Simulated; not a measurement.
# ZnCl₂ and CdCl₂ side by side

ZnCl₂ and CdCl₂ in single layers of one structure, both computed with PBE. They differ in one element alone, Zn and Cd, which stand in one column of the periodic table. Each panel has its zero at its own valence-band top.

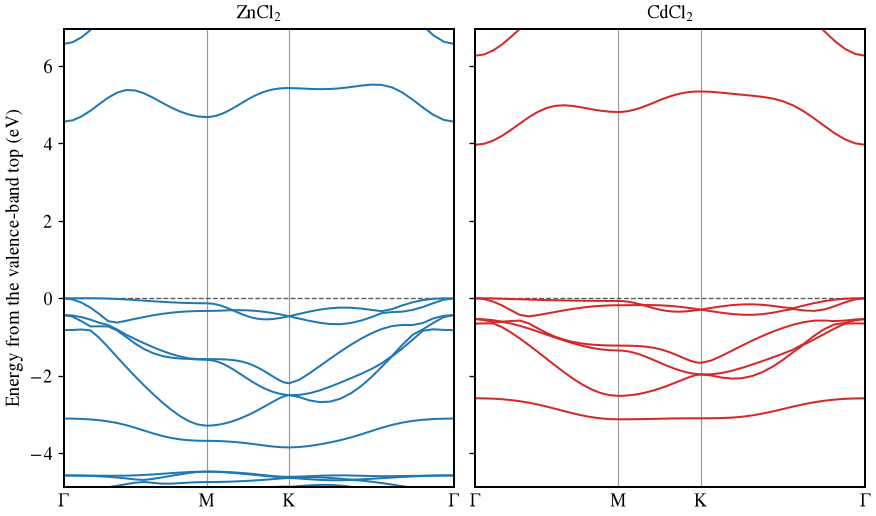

```
compound  a (Å)  gap on the path (eV)           kind                                     valence top  conduction bottom
   ZnCl₂   3.56                  4.56  nearly direct  between Γ and M (about 19 % of the way from Γ)                  Γ
   CdCl₂   3.85                  3.97         direct                                               Γ                  Γ
```

From ZnCl₂ to CdCl₂ the gap falls, from 4.56 to 3.97 eV. ZnCl₂ is nearly direct and CdCl₂ is direct. Spin–orbit coupling is left out, which matters most for the heaviest of them.

What the underlying runs cost (SCF, bands and DOS, PBE-D3(BJ), 3 atoms, cutoff 420 eV), all on 2 threads of Arm Neoverse V1, shared host:

| formula | k-mesh | wall time |
| --- | --- | --- |
| ZnCl2 | 18×18×1 | 14 s |
| CdCl2 | 12×12×1 | 20 s |
